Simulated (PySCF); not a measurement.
**C6H5Cl3OZr (Zr(C5H4CHO)Cl3): density, localisation and related maps**

Input file:

```
{"job": {"kind": "uv", "xc": "B3LYP", "basis": "def2-SVPD", "ip": true, "nstates": 10}, "charge": 0, "multiplicity": 1}
Zr     0.498319    -0.013451    -1.446597
C     -0.808383    -0.015775     0.675666
C     -2.281910    -0.081374     0.608492
O     -2.903592    -1.109843     0.669481
C      0.064829    -1.138219     0.754054
C      1.384499    -0.652324     0.811558
C      1.338794     0.771601     0.781831
C     -0.011303     1.164925     0.706937
H     -2.791289     0.908589     0.508001
H     -0.259921    -2.177616     0.750058
H      2.291032    -1.255644     0.854547
H      2.202285     1.436193     0.798737
H     -0.387767     2.186390     0.656870
Cl     2.715213    -0.016072    -2.216844
Cl    -0.553133     1.840952    -2.436063
Cl    -0.532013    -1.882262    -2.410310
```

Command:

```sh
OMP_NUM_THREADS=1 python probes_run.py task.json out
```

Geometry: PBE0-D3(BJ)/def2-SVP; core potentials replace the inner electrons of Zr.

All numbers below come from B3LYP/def2-SVPD, SCF density, gas phase, scalar-relativistic core potentials on the heavy atoms in PySCF.

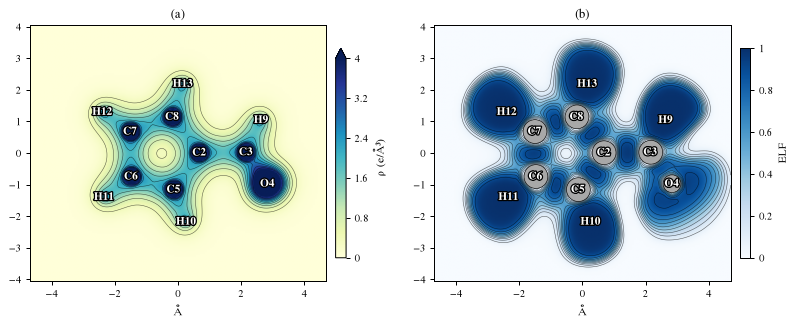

Figure 1. (a) electron density; (b) ELF on the plane of atoms C8, C7 and H12. Grey discs cover the atomic cores in the ELF map.

> Read the bonding off the picture.

- The plane passes through C, O and H nuclei.
- C–O (1.20 Å): ρ at the midpoint is about 3.4 e/Å³; the ELF peaks at about 0.85 between the atoms: a multiple bond.
- C–C (1.41 Å): the density is about 2 e/Å³ at the midpoint; the ELF peaks at about 0.95 between the atoms; localised, covalent bonding.
- C–H (1.09 Å): the density is about 2 e/Å³ at the midpoint; the ELF climbs to about 1 towards the hydrogen, as it does in any bond to H; an ordinary covalent bond to hydrogen.
- C–C (1.48 Å): ρ is about 1.8 e/Å³ halfway; the ELF peaks at about 0.95 between the atoms, as expected for a shared electron pair.
- The ELF also peaks beside O4, away from the bonds: lone-pair regions.

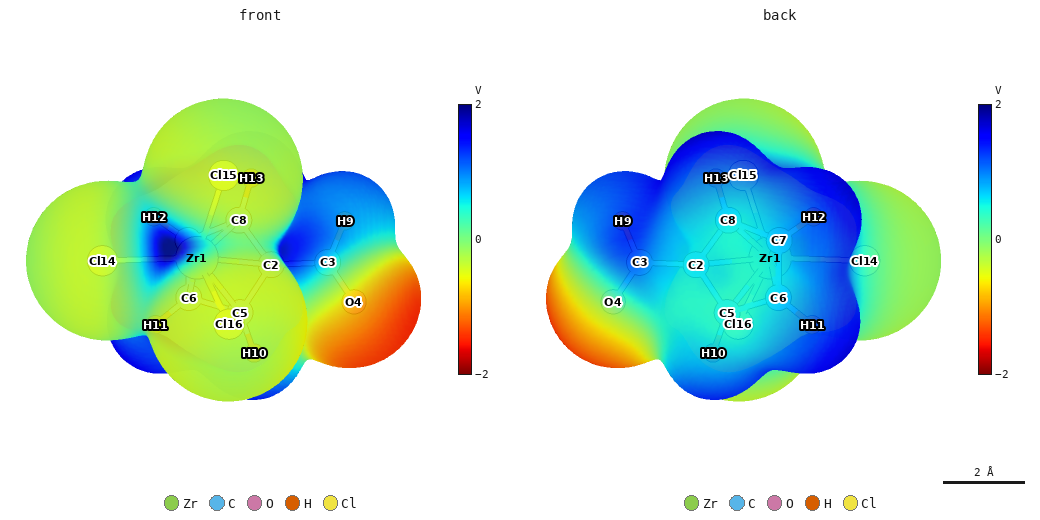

Figure 2. The molecular electrostatic potential painted on the density surface at 0.002 e/bohr³, seen from the front and from behind; the colour scale runs from red (negative) to blue (positive).

> Describe the electrostatic potential map.

The most negative region (about −1.5 V) lies over O4, the most positive (about +1.8 V) over Zr1. O4 is a likely acceptor of a hydrogen bond.

> How polar is the molecule by this calculation?

Its dipole moment is 4.52 D.

Run time: the TDDFT B3LYP/def2-SVPD run behind this (16 atoms in its input) needed 12 min of wall time on one thread of Arm Neoverse V2, with a peak memory of 1.7 GiB. The host was shared with other jobs.
